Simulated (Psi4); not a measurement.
Geometry relaxation, with input and output: Si2 (part 1 of 4)

Si2 (disilicon), multiplicity 3, SMILES [Si]=[Si], computed with MP2/def2-SVP, UHF (Psi4 1.11).

The geometry comes from this level: GFN2-xTB.

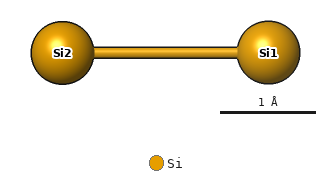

The input geometry (ball-and-stick view, seen on its broad side; atoms are numbered from 1 in the order of the input). Bond lengths as drawn: Si–Si 2.17 Å.

Input file (calc.inp)
```
memory 1.6 GB

molecule molecule1 {
  0 3
  Si
  Si 1 r2

  r2 = 2.17421
  units angstrom
}

set {
  reference       uhf
  geom_maxiter    60
  num_frozen_docc 10
}

energy_value, wavefunction = optimize("mp2/def2-SVP", return_wfn=True)
```

Machine: 1 thread of Intel Xeon @ 2.90GHz (Ice Lake), 16 GiB of memory available, shared host.

Launched with:
```bash
psi4 calc.inp calc.out -n 1
```

The program's output
```
Psi4 1.11 release

gradient() will perform analytic gradient computation.
    For method 'MP2', SCF Algorithm Type (re)set to DISK_DF.

   => Loading Basis Set <=

    Name: DEF2-SVP
    Role: ORBITAL
    Keyword: BASIS

         ---------------------------------------------------------
                                   SCF
                              UHF Reference
                        1 Threads,   1525 MiB Core
         ---------------------------------------------------------

  ==> Geometry <==

    Molecular point group: d2h
    Full point group: D_inf_h

    Geometry (in Angstrom), charge = 0, multiplicity = 3:

       Center              X                  Y                   Z               Mass
    ------------   -----------------  -----------------  -----------------  -----------------
         SI           0.000000000000     0.000000000000    -1.087105000000    27.976926534650
         SI           0.000000000000     0.000000000000     1.087105000000    27.976926534650

  Running in d2h symmetry.

  Rotational constants: A = ************  B =      0.25493  C =      0.25493 [cm^-1]
  Rotational constants: A = ************  B =   7642.65429  C =   7642.65429 [MHz]
  Nuclear repulsion =   47.704100933819646

  Charge       = 0
  Multiplicity = 3
  Electrons    = 28
  Nalpha       = 15
  Nbeta        = 13

  ==> Algorithm <==

  SCF Algorithm Type is DISK_DF.
  DIIS enabled.
  MOM disabled.
  Fractional occupation disabled.
  Guess Type is SAD.
  Energy threshold   = 1.00e-10
  Density threshold  = 1.00e-10
  Integral threshold = 1.00e-12

  ==> Primary Basis <==

  Basis Set: DEF2-SVP
    Blend: DEF2-SVP
    Number of shells: 16
    Number of basis functions: 36
    Number of Cartesian functions: 38
    Spherical Harmonics?: true
    Max angular momentum: 2

   => Loading Basis Set <=

    Name: (DEF2-SVP AUX)
    Role: JKFIT
    Keyword: DF_BASIS_SCF

  ==> Integral Setup <==

  ==> DiskDFJK: Density-Fitted J/K Matrices <==

    J tasked:                  Yes
    K tasked:                  Yes
    wK tasked:                  No
    Integrals threads:           1
    Memory [MiB]:             1144
    Algorithm:                Core
    Integral Cache:           SAVE
    Schwarz Cutoff:          1E-12
    Fitting Condition:       1E-10

   => Auxiliary Basis Set <=

  Basis Set: (DEF2-SVP AUX)
    Blend: DEF2-UNIVERSAL-JKFIT
    Number of shells: 76
    Number of basis functions: 256
    Number of Cartesian functions: 310
    Spherical Harmonics?: true
    Max angular momentum: 4

  Minimum eigenvalue in the overlap matrix is 2.7408795739E-02.
  Reciprocal condition number of the overlap matrix is 9.2421143012E-03.
    Using symmetric orthogonalization.

  ==> Pre-Iterations <==

  SCF Guess: Superposition of Atomic Densities via on-the-fly atomic UHF (no occupation information).

   -------------------------
    Irrep   Nso     Nmo
   -------------------------
     Ag         9       9
     B1g        1       1
     B2g        4       4
     B3g        4       4
     Au         1       1
     B1u        9       9
     B2u        4       4
     B3u        4       4
   -------------------------
    Total      36      36
   -------------------------

  ==> Iterations <==

                           Total Energy        Delta E     RMS |[F,P]|

   @DF-UHF iter SAD:  -576.78305565330538   -5.76783e+02   0.00000e+00
   @DF-UHF iter   1:  -577.52716392534353   -7.44108e-01   6.98747e-03 ADIIS/DIIS
   @DF-UHF iter   2:  -577.54357966678026   -1.64157e-02   2.64328e-03 ADIIS/DIIS
   @DF-UHF iter   3:  -577.54662855732033   -3.04889e-03   1.16231e-03 ADIIS/DIIS
   @DF-UHF iter   4:  -577.54739713511458   -7.68578e-04   3.26336e-04 ADIIS/DIIS
   @DF-UHF iter   5:  -577.54745614726789   -5.90122e-05   8.87652e-05 DIIS
   @DF-UHF iter   6:  -577.54746198666419   -5.83940e-06   3.14110e-05 DIIS
   @DF-UHF iter   7:  -577.54746273891431   -7.52250e-07   5.28708e-06 DIIS
   @DF-UHF iter   8:  -577.54746275657192   -1.76576e-08   1.03437e-06 DIIS
   @DF-UHF iter   9:  -577.54746275714194   -5.70026e-10   1.72735e-07 DIIS
   @DF-UHF iter  10:  -577.54746275715650   -1.45519e-11   3.45608e-08 DIIS
   @DF-UHF iter  11:  -577.54746275715718   -6.82121e-13   6.22794e-09 DIIS
   @DF-UHF iter  12:  -577.54746275715695    2.27374e-13   9.68732e-10 DIIS
   @DF-UHF iter  13:  -577.54746275715695    0.00000e+00   2.16563e-10 DIIS
   @DF-UHF iter  14:  -577.54746275715695    0.00000e+00   3.56759e-11 DIIS
  Energy and wave function converged.

  ==> Post-Iterations <==

   @Spin Contamination Metric:   2.247535136E-02
   @S^2 Expected:                2.000000000E+00
   @S^2 Observed:                2.022475351E+00
   @S   Expected:                1.000000000E+00
   @S   Observed:                1.000000000E+00

    Orbital Energies [Eh]
    ---------------------

    Alpha Occupied:

       1B1u  -68.785586     1Ag   -68.785455     2Ag    -6.157682
       2B1u   -6.157311     3Ag    -4.269474     3B1u   -4.267959
       1B2u   -4.265715     1B3g   -4.265543     1B3u   -4.259163
       1B2g   -4.258994     4Ag    -0.741166     4B1u   -0.509106
       5Ag    -0.353111     2B2u   -0.316865     2B3u   -0.284324

    Alpha Virtual:

       2B3g    0.016393     2B2g    0.040647     5B1u    0.183204
       6Ag     0.242567     6B1u    0.337739     7Ag     0.412614
       3B2u    0.459025     3B3u    0.483509     4B2u    0.581154
       1B1g    0.589083     8Ag     0.589606     3B3g    0.603011
       4B3u    0.603210     3B2g    0.624356     7B1u    0.672140
       1Au     0.700912     8B1u    0.702299     9Ag     0.828521
       4B3g    0.879421     4B2g    0.902955     9B1u    1.192094

    Beta Occupied:

       1B1u  -68.780594     1Ag   -68.780461     2Ag    -6.151973
       2B1u   -6.151779     1B3u   -4.256727     1B2g   -4.256597
       1B2u   -4.253157     1B3g   -4.253042     3Ag    -4.250880
       3B1u   -4.249555     4Ag    -0.625260     4B1u   -0.401820
       2B3u   -0.268437

    Beta Virtual:

       5Ag    -0.017583     2B2u   -0.007131     2B2g    0.056791
       2B3g    0.100181     5B1u    0.238414     6Ag     0.283482
       6B1u    0.362066     7Ag     0.477192     3B3u    0.522057
       3B2u    0.546739     4B3u    0.625841     1B1g    0.628501
       8Ag     0.629476     3B2g    0.629479     4B2u    0.632111
       3B3g    0.639618     7B1u    0.721102     1Au     0.727657
       8B1u    0.728062     9Ag     0.873264     4B3g    0.930611
       4B2g    0.932567     9B1u    1.231600

    Final Occupation by Irrep:
             Ag   B1g   B2g   B3g    Au   B1u   B2u   B3u
    DOCC [     4,    0,    1,    1,    0,    4,    1,    2 ]
    SOCC [     1,    0,    0,    0,    0,    0,    1,    0 ]
    NA   [     5,    0,    1,    1,    0,    4,    2,    2 ]
    NB   [     4,    0,    1,    1,    0,    4,    1,    2 ]

  @DF-UHF Final Energy:  -577.54746275715695

   => Energetics <=

    Nuclear Repulsion Energy =             47.7041009338196460
    One-Electron Energy =                -896.1453923028723239
    Two-Electron Energy =                 270.8938286118957421
    Total Energy =                       -577.5474627571569499

  UHF NO Occupations:
  HONO-2 :    4B1u 1.9909117
  HONO-1 :    5 Ag 1.0000000
  HONO-0 :    2B2u 1.0000000
  LUNO+0 :    5B1u 0.0090883
  LUNO+1 :    6 Ag 0.0021871
  LUNO+2 :    3B3u 0.0000041
  LUNO+3 :    6B1u 0.0000008

Computation Completed

Properties will be evaluated at   0.000000,   0.000000,   0.000000 [a0]

Properties computed using the SCF density matrix

 Multipole Moments:

 ------------------------------------------------------------------------------------
     Multipole            Electronic (a.u.)      Nuclear  (a.u.)        Total (a.u.)
 ------------------------------------------------------------------------------------

 L = 1.  Multiply by 2.5417464519 to convert [e a0] to [Debye]
 Dipole X            :          0.0000000            0.0000000            0.0000000
 Dipole Y            :          0.0000000            0.0000000            0.0000000
 Dipole Z            :          0.0000000            0.0000000            0.0000000
 Magnitude           :                                                    0.0000000

 ------------------------------------------------------------------------------------

	total time  =          0 seconds =       0.00 minutes

  A requested method does not make use of molecular symmetry: further calculations in C1 point group.

  Constructing Basis Sets for DFOCC...

   => Loading Basis Set <=

    Name: (DEF2-SVP AUX)
    Role: RIFIT
    Keyword: DF_BASIS_CC

  Module DFOCC Options:
  ----------------------------------------------------------------------------
  ACTIVE                        => (empty)
  BASIS_RELATIVISTIC            => (empty)
  BENCH                         => (empty)
  CC_DIIS_MAX_VECS              => (empty)
  CC_DIIS_MIN_VECS              => (empty)
  CC_LAMBDA                     => (empty)
  CC_MAXITER                    => (empty)
  CC_TYPE                       => (empty)
  CHOLESKY                      => (empty)
  CHOLESKY_TOLERANCE            => (empty)
  CI_TYPE                       => (empty)
  COMPUT_S2                     => (empty)
  CUBEPROP_BASIS_FUNCTIONS      => (empty)
  CUBEPROP_FILEPATH             => (empty)
  CUBEPROP_ISOCONTOUR_THRESHOLD => (empty)
  CUBEPROP_ORBITALS             => (empty)
  CUBEPROP_TASKS                => (empty)
  CUBIC_BASIS_TOLERANCE         => (empty)
  CUBIC_BLOCK_MAX_POINTS        => (empty)
  CUBIC_GRID_OVERAGE            => (empty)
  CUBIC_GRID_SPACING            => (empty)
  CUTOFF                        => (empty)
  DDX                           => (empty)
  DEBUG                         => (empty)
  DERTYPE                       => FIRST           !
  DF_BASIS_CC                   => (empty)
  DIE_IF_NOT_CONVERGED          => (empty)
  DKH_ORDER                     => (empty)
  DOCC                          => (empty)
  DO_DIIS                       => (empty)
  DO_LEVEL_SHIFT                => (empty)
  DO_SCS                        => FALSE           !
  DO_SOS                        => FALSE           !
  E3_SCALE                      => (empty)
  EKT_IP                        => (empty)
  EXTERNAL_POTENTIAL_SYMMETRY   => (empty)
  E_CONVERGENCE                 => 1e-08           !
  FREEZE_CORE                   => (empty)
  FREEZE_CORE_POLICY            => (empty)
  FROZEN_DOCC                   => (empty)
  FROZEN_UOCC                   => (empty)
  HESS_TYPE                     => (empty)
  INTEGRAL_CUTOFF               => (empty)
  INTEGRAL_PACKAGE              => (empty)
  LEVEL_SHIFT                   => (empty)
  LINEQ_SOLVER                  => (empty)
  LITERAL_CFOUR                 => (empty)
  LS_THC_BASIS_TOLERANCE        => (empty)
  LS_THC_DF                     => (empty)
  LS_THC_PRUNING_SCHEME         => (empty)
  LS_THC_RADIAL_POINTS          => (empty)
  LS_THC_SPHERICAL_POINTS       => (empty)
  LS_THC_S_EPSILON              => (empty)
  LS_THC_WEIGHTS_TOLERANCE      => (empty)
  MAT_NUM_COLUMN_PRINT          => (empty)
  MAX_MOGRAD_CONVERGENCE        => (empty)
  MAX_RADIAL_MOMENT             => (empty)
  MBIS_D_CONVERGENCE            => (empty)
  MBIS_MAXITER                  => (empty)
  MBIS_PRUNING_SCHEME           => (empty)
  MBIS_RADIAL_POINTS            => (empty)
  MBIS_SPHERICAL_POINTS         => (empty)
  MOLDEN_WITH_VIRTUAL           => (empty)
  MOLDEN_WRITE                  => (empty)
  MO_DIIS_NUM_VECS              => (empty)
  MO_MAXITER                    => (empty)
  MO_STEP_MAX                   => (empty)
  MP2_AMP_TYPE                  => (empty)
  MP2_OS_SCALE                  => (empty)
  MP2_SOS_SCALE                 => (empty)
  MP2_SOS_SCALE2                => (empty)
  MP2_SS_SCALE                  => (empty)
  MP2_TYPE                      => (empty)
  MP_TYPE                       => (empty)
  NAT_ORBS                      => FALSE           !
  NUM_FROZEN_DOCC               => 10              !
  NUM_FROZEN_UOCC               => (empty)
  NUM_GPUS                      => (empty)
  OCC_ORBS_PRINT                => (empty)
  OEPROP                        => (empty)
  OO_SCALE                      => (empty)
  OPT_METHOD                    => (empty)
  ORBITAL_OPTIMIZER_PACKAGE     => (empty)
  ORB_OPT                       => FALSE           !
  ORB_RESP_SOLVER               => (empty)
  ORTH_TYPE                     => (empty)
  PARENT_SYMMETRY               => (empty)
  PCG_BETA_TYPE                 => (empty)
  PCG_CONVERGENCE               => (empty)
  PCG_MAXITER                   => (empty)
  PCM                           => (empty)
  PE                            => (empty)
  PPL_TYPE                      => (empty)
  PRINT                         => (empty)
  PRINT_NOONS                   => (empty)
  PROPERTIES                    => (empty)
  PROPERTIES_ORIGIN             => (empty)
  PUREAM                        => (empty)
  QCHF                          => (empty)
  QC_MODULE                     => (empty)
  RAS1                          => (empty)
  RAS2                          => (empty)
  RAS3                          => (empty)
  RAS4                          => (empty)
  READ_SCF_3INDEX               => (empty)
  REGULARIZATION                => (empty)
  REG_PARAM                     => (empty)
  RELATIVISTIC                  => (empty)
  REMP_A                        => (empty)
  RESTRICTED_DOCC               => (empty)
  RESTRICTED_UOCC               => (empty)
  RMS_MOGRAD_CONVERGENCE        => (empty)
  R_CONVERGENCE                 => (empty)
  SCF_TYPE                      => DISK_DF         !
  SCREENING                     => (empty)
  SCS_TYPE                      => (empty)
  SOCC                          => (empty)
  SOS_TYPE                      => (empty)
  TRIPLES_IABC_TYPE             => (empty)
  WFN                           => (empty)
  WFN_TYPE                      => DF-OMP2         !
  WRITER_FILE_LABEL             => (empty)
  ZORA_BASIS_TOLERANCE          => (empty)
  ZORA_NR_DEBUG                 => (empty)
  ZORA_PRUNING_SCHEME           => (empty)
  ZORA_RADIAL_POINTS            => (empty)
  ZORA_SPHERICAL_POINTS         => (empty)

	Warning: cc_lambda option is changed to TRUE
	For this residual convergence, default PCG convergence is:     1.00e-07
	For this energy convergence, default residual convergence is:     3.16e-07

 ==============================================================================
 ==============================================================================
 ==============================================================================

                       DF-MP2

 ==============================================================================
 ==============================================================================
 ==============================================================================

	MO spaces...

	 FC   AOCC   BOCC  AVIR   BVIR   FV
	------------------------------------------
	 10     5     3    21     23     0
	Reading DF integrals from disk ...
	Number of basis functions in the DF-HF basis: 256
	Number of basis functions in the DF-CC basis: 124

	Minimum required memory for amplitudes:      0.25 MB

	Computing DF-MP2 energy using SCF MOs (Canonical DF-MP2)...
	=======================================================================
	Nuclear Repulsion Energy (a.u.)    :    47.70410093381965
	DF-HF Energy (a.u.)                :  -577.54746275715695
	REF Energy (a.u.)                  :  -577.54746275715695
	Alpha-Alpha Contribution (a.u.)    :    -0.02588046497384
	Alpha-Beta Contribution (a.u.)     :    -0.11089151507554
	Beta-Beta Contribution (a.u.)      :    -0.00893589271235
	Scaled_SS Correlation Energy (a.u.):    -0.01160545256206
	Scaled_OS Correlation Energy (a.u.):    -0.13306981809065
	DF-SCS-MP2 Total Energy (a.u.)     :  -577.69213802780962
	DF-SOS-MP2 Total Energy (a.u.)     :  -577.69162172675510
	DF-SCS(N)-MP2 Total Energy (a.u.)  :  -577.60873954668466
	DF-MP2 Correlation Energy (a.u.)   :    -0.14570787276173
	DF-MP2 Total Energy (a.u.)         :  -577.69317062991865
	=======================================================================

	Computing unrelaxed response density matrices...

	Forming independent-pairs...
	Number of alpha independent-pairs:315
	Number of beta independent-pairs :299
	Computing the generalized Fock matrix (GFM)...
	Computing the orbital gradient...
	Forming effective orbital gradient...
	Solving orbital Z-vector equations...

	            PCG Solver
	   ------------------------------
	Iter     RMS Z Vector        RMS Residual
	----    ---------------    ---------------
	  1         1.78e-03         3.71e-04
	  2         2.17e-04         9.86e-05
	  3         6.46e-05         3.39e-05
	  4         3.51e-05         1.37e-05
	  5         1.03e-05         2.38e-06
	  6         1.42e-06         5.11e-07
	  7         1.75e-07         8.01e-08
	  8         3.07e-08         1.49e-08

	Computing the relaxed PDMs and GFM...

	total time  =          1 seconds =       0.02 minutes

	Forming Gamma^tilde...
	Backtransforming OPDM, TPDM, and GFM to the AO basis...

	total time  =          0 seconds =       0.00 minutes
    Molecular point group: c1
    Full point group: D_inf_h

    Geometry (in Bohr), charge = 0, multiplicity = 3:

       Center              X                  Y                   Z
    ------------   -----------------  -----------------  -----------------
         SI           0.000000000000     0.000000000000    -2.054330719616
         SI           0.000000000000     0.000000000000     2.054330719616
```

Time and hardware: the Psi4 run behind this (2 atoms in its input) took 6 s of wall time on one thread of Intel Xeon Platinum 8375C (Ice Lake). The machine was shared, so the time is rough.
